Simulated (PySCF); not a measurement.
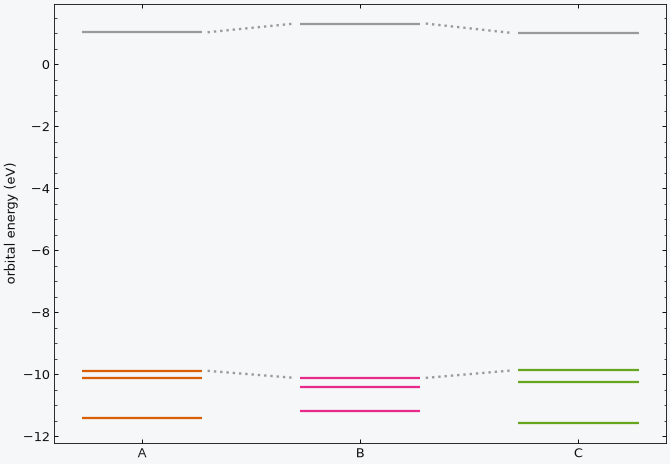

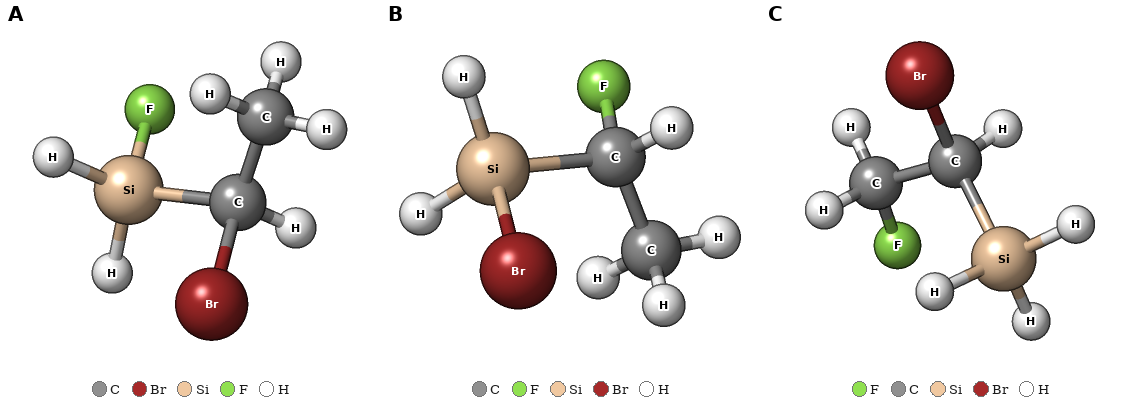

Related molecules: A is C₂H₆BrFSi, SMILES C[C@@H](Br)[SiH2]F; B is C₂H₆BrFSi, SMILES C[C@@H](F)[SiH2]Br; C is C₂H₆BrFSi, SMILES FC[C@H]([SiH3])Br. Frontier orbital energies, ωB97X-D/def2-SVPD, PySCF 2.14.0, at a GFN2-xTB geometry (no frequency check); drawn are at most three filled levels and, in grey, the LUMO with any level within 0.03 eV of it; dotted lines join the HOMOs and the LUMOs.

**What does the change do to the frontier levels?**

From A to B the HOMO falls by 0.23 eV and the LUMO rises by 0.28 eV, so the separation goes from 10.92 to 11.43 eV. From A to C the HOMO hardly moves and the LUMO hardly moves, so the separation goes from 10.92 to 10.88 eV.

Caveats, for all or some of the runs: empty levels above zero depend strongly on the basis; one conformer of a flexible molecule; spin-orbit coupling is left out, and with Br it can shift these levels and split any degenerate set; the tight-binding geometry is rougher than a DFT one and adds to the error.

Time and hardware: 3 timed runs behind this (TDDFT wB97X-D/def2-SVPD; inputs of 11 atoms) took 39 to 42 s of wall time each, on one thread of Arm Neoverse V1. The hosts were shared with other jobs, which can slow a run.
